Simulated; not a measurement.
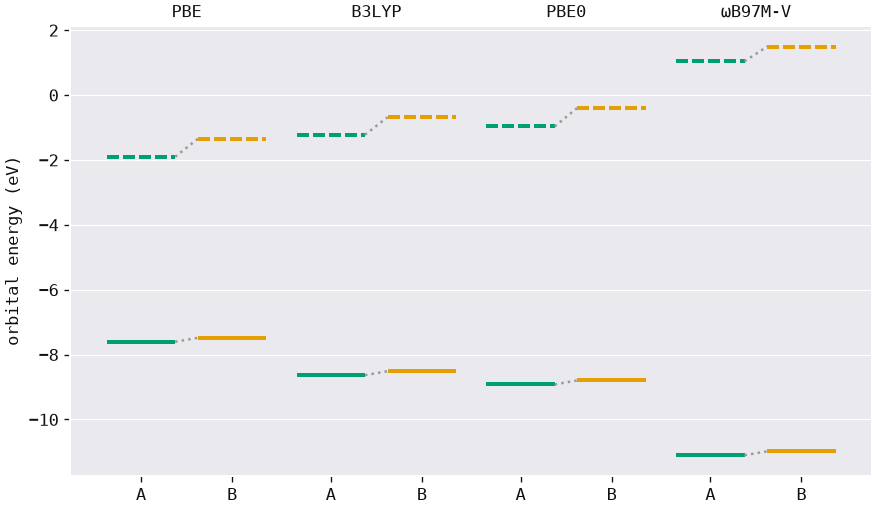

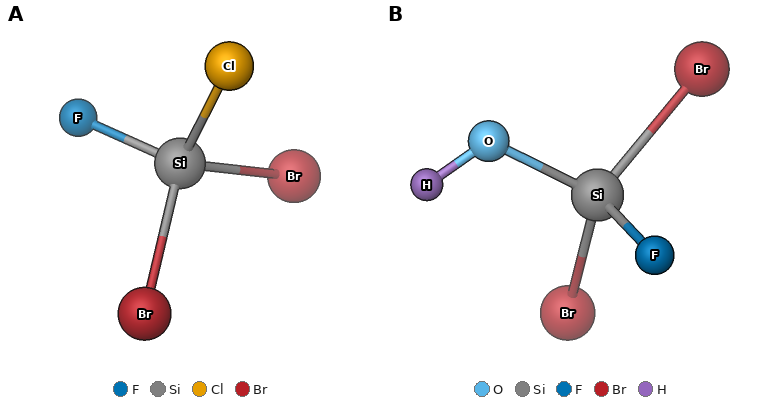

One change: A, SiBr₂ClF (SMILES F[Si](Cl)(Br)Br), becomes B, SiHOBr₂F (SMILES O[Si](F)(Br)Br). Cl on Si is replaced by OH. HOMO (solid) and LUMO (dashed) computed in def2-TZVPP at PBE0-D4/def2-TZVP geometries, both minima by their frequencies, gas phase. Empty levels above zero depend strongly on the basis.

What does the change do to HOMO and LUMO?

PBE: the HOMO rises by 0.12 eV, the LUMO rises by 0.55 eV, and the separation goes from 5.70 to 6.13 eV. B3LYP: the HOMO rises by 0.12 eV, the LUMO rises by 0.54 eV, and the separation goes from 7.41 to 7.83 eV. PBE0: the HOMO rises by 0.13 eV, the LUMO rises by 0.58 eV, and the separation goes from 7.95 to 8.40 eV. ωB97M-V: the HOMO rises by 0.12 eV, the LUMO rises by 0.46 eV, and the separation goes from 12.14 to 12.48 eV.

Do the functionals agree on the effect?

They agree on the direction for both levels; the HOMO shift lies between 0.12 and 0.13 eV and the LUMO shift between 0.46 and 0.58 eV, while the separations themselves differ by up to 6.4 eV between functionals.
